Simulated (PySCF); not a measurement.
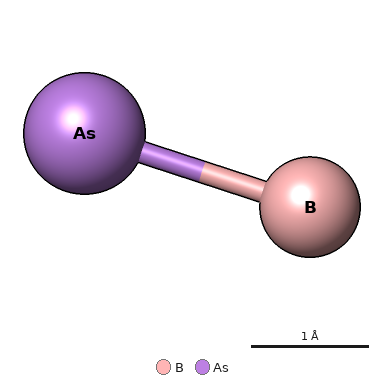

A diatomic species, drawn at its TPSS/3-21G (UKS) bond length. The species has charge +1 and is a spin quartet. Singly occupied orbitals: π↑↑ σ↑. Program: PySCF 2.14.0; non-relativistic.

Give the equilibrium distance, the harmonic wavenumber and the dissociation energy to ground-configuration atoms with BLYP/3-21G (UKS); HF/3-21G (UHF); LC-wPBE/3-21G (UKS); MP2/3-21G (UHF); TPSS/3-21G (UKS); r2SCAN/3-21G (UKS).

The species is BAs(+).

| level | r_e (Å) | ω_e (cm⁻¹) | D_e (eV) |
| --- | --- | --- | --- |
| BLYP/3-21G (UKS) | 2.052 | 522 | 3.10 |
| HF/3-21G (UHF) | 2.220 | 222 | 1.22 |
| LC-wPBE/3-21G (UKS) | 1.985 | 544 | 2.35 |
| MP2/3-21G (UHF) | 2.019 | 511 | 1.59 |
| TPSS/3-21G (UKS) | 2.044 | 521 | 2.91 |
| r2SCAN/3-21G (UKS) | 2.022 | 555 | 2.93 |
